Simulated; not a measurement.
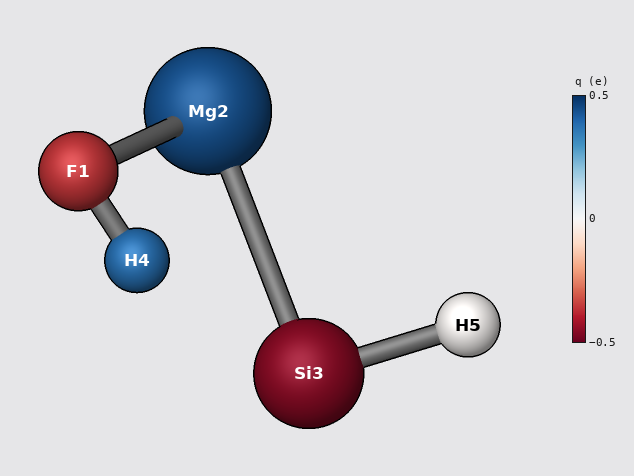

Atoms are coloured by their Mulliken charges. State: neutral, doublet. Computed geometry: PBE0-D4/def2-TZVP optimisation. No frequency run is at hand to confirm it as a minimum. Method: UKS PBE0-D4/def2-TZVP.

**Which atom carries the highest charge (most positive or least negative)?**

Mg2 (0.44 e).

**And the lowest?**

Si3 (−0.45 e).

List the Mulliken charges.

| atom | value (e) |
| --- | --- |
| F1 | −0.36 |
| Mg2 | 0.44 |
| Si3 | −0.45 |
| H4 | 0.38 |
| H5 | −0.01 |

The determinant isn't a pure spin state (⟨S²⟩ up to 1.00).

Mulliken values depend strongly on the basis set and can even reverse the polarity of a bond.

Cost: the PBE0-D4/def2-TZVP run behind this (5 atoms in its input) took 28 s (wall time) on 2 threads of Intel Xeon Platinum 8488C. The host was shared, and the program was a development build.
